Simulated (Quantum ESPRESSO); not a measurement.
# TiO₂: infrared lines

TiO₂, trigonal, space group P3̄m1 (No. 164); a = 2.991 Å and c = 5.497 Å. Zone-centre modes computed with PBE in Quantum ESPRESSO (a plane-wave cutoff of 612 eV and 9 × 9 × 6 k-points), at the computed lattice constants. Each line is drawn with a width of 6 cm⁻¹, chosen for the plot; the lines are those of transverse modes, and the longitudinal ones of polar modes lie higher.

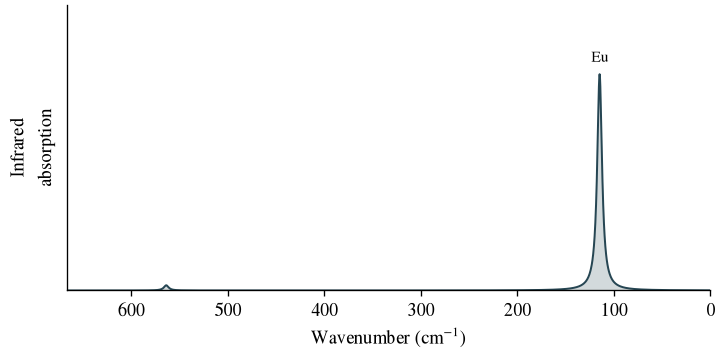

Of the 9 modes at the zone centre three are acoustic. The other 6 lie at four frequencies. In the infrared spectrum the Eu mode at 114.8 cm⁻¹ stands out.

| frequency (cm⁻¹) | modes | symmetry | infrared (strongest = 100) |
| --- | --- | --- | --- |
| 114.8 | 2 | Eu | 100 |
| 480.2 | 2 | Eg | 0 |
| 563.5 | 1 | A2u | 2.4 |
| 577.0 | 1 | A1g | 0 |

This is a hypothetical crystal: its structure was drawn up for calculations, not measured.

Wall times in the study that this comes from, which may hold more runs than are used here (PBE, TiO2, 3 atoms, k-mesh 9×9×6, cutoff 45 Ry), on shared hosts:

| program | run | hardware | wall time |
| --- | --- | --- | --- |
| Quantum ESPRESSO's pw.x | SCF | 4 MPI ranks of Intel Xeon Platinum 8488C (Sapphire Rapids) | 11 s |
| Quantum ESPRESSO's ph.x | phonons by linear response | 4 MPI ranks of Intel Xeon Platinum 8488C (Sapphire Rapids) | 2.1 min |
| Quantum ESPRESSO's dynmat.x | zone-centre modes, IR and Raman | 1 thread of Intel Xeon Platinum 8488C (Sapphire Rapids) | 0.61 s |

Each time is that of one step. Some steps read the files of earlier runs, which need not all be listed here.

[This study's Quantum ESPRESSO runs used version 7.5.]
